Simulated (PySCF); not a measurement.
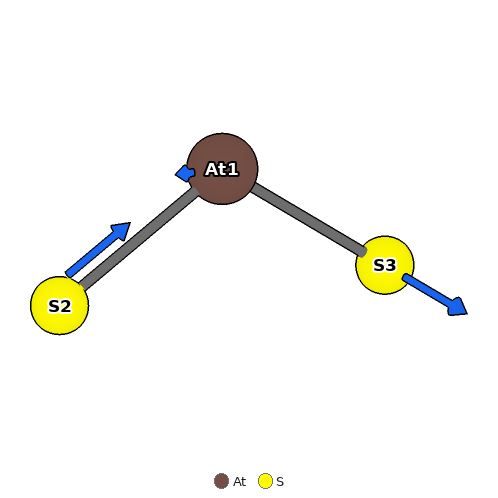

The arrows show one normal mode. Charge −1, singlet. Harmonic vibrations computed with RKS-based PBE0, At def2-TZVPD with ECP60, S def2-TZVPD; scalar-relativistic core potentials; density fitting (PySCF 2.14.0) at a stationary point of the same level.

Q: Describe the motion.

A: Mostly out-of-phase stretching of 2 At–S bonds.

Q: Estimate its harmonic wavenumber.

A: 341 cm⁻¹, infrared intensity 88 km/mol; it is mode 2 of 3 counted from the lowest.

Timing: the PySCF run behind this (3 atoms in its input) took 31 s of wall time on 4 threads (processor not recorded).
